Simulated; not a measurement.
Single-point calculation, with input and output: C2H6Se (charge +1)

- system: C2H6Se, charge +1, multiplicity 2
- method: B3LYP/def2-TZVP, UKS

The geometry was optimised with r2SCAN/def2-SVP.

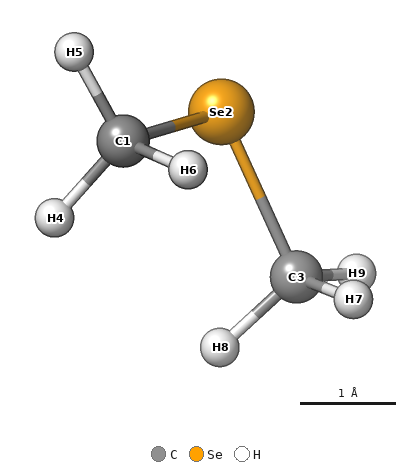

*The structure as given in the input (ball-and-stick view, seen at a tilt; atoms are numbered from 1 in the order of the input).*

Bond lengths as drawn: C–H 1.10 Å and C–Se 1.92 Å.

The input:
```yaml
crystal:
  periodic: [false, false, false]
  atoms:
    - {symbol: C, position_ang: [-0.598549, 0.681030, -1.156287]}
    - {symbol: Se, position_ang: [1.096465, 0.548721, -0.258752]}
    - {symbol: C, position_ang: [0.639838, -0.680351, 1.147314]}
    - {symbol: H, position_ang: [-0.892999, -0.323035, -1.503848]}
    - {symbol: H, position_ang: [-0.474745, 1.370196, -2.002515]}
    - {symbol: H, position_ang: [-1.346955, 1.062432, -0.442075]}
    - {symbol: H, position_ang: [-0.165453, -0.236649, 1.755847]}
    - {symbol: H, position_ang: [0.288112, -1.621326, 0.692884]}
    - {symbol: H, position_ang: [1.542586, -0.847417, 1.750233]}
basis:
  gaussian:
    orbitals: def2-TZVP
total_charge: 1
magnetization:
  spin_polarized: true
  initial_magnetization: 1
hamiltonian:
  xc: {name: B3LYP}
```

Hardware: 1 thread of Arm Neoverse V2, 112 GiB of memory available, shared host.

Launched with:
```bash
dft run in.yaml --threads 1 --pin off --max-ram 3480MiB --events-out events.jsonl --progress --plain --runs-dir runs
```

Log:
```
Functional definition: B3LYP
  name "B3LYP"
  parameter a0 = 0.2
  parameter ax = 0.72
  parameter ac = 0.81
  exchange = (1 - a0 - ax)*slater_x + ax*b88_x + a0*exact_x
  correlation = (1 - ac)*vwn_rpa_c + ac*lyp_c
1033 factors; their error is unknown
mean field evaluation 1: about -67497.4076 eV, gradient 6.3e1 eV
mean field evaluation 2: about -67476.9897 eV, gradient 8.1e1 eV
mean field evaluation 4: about -67514.8874 eV, gradient 4.5e0 eV
mean field evaluation 8: about -67514.9532 eV, gradient 3.8e-2 eV
mean field evaluation 16: about -67515.2629 eV, gradient 1.9e-4 eV
mean field -67515.26286957 eV, -2481.1401469680 hartree, gradient 8.1e-6 eV, S^2 0.753218; 0 other end points of the search recorded, 0 dependent functions left out
reference -67515.26309922 eV, -2481.1401554074 hartree; 26, 25 occupied and 120, 121 virtual orbitals, 1033 factors
Total energy: -67515.26309922 eV, -2481.1401554074 hartree
```

Results in brief:

```tsv
quantity	value
outcome	converged
total energy	−2481.140155 hartree
basis functions	146
⟨S²⟩	0.753
SCF solution under orbital rotations	stable
wall time	8.4 s
peak memory	0.36 GiB
```
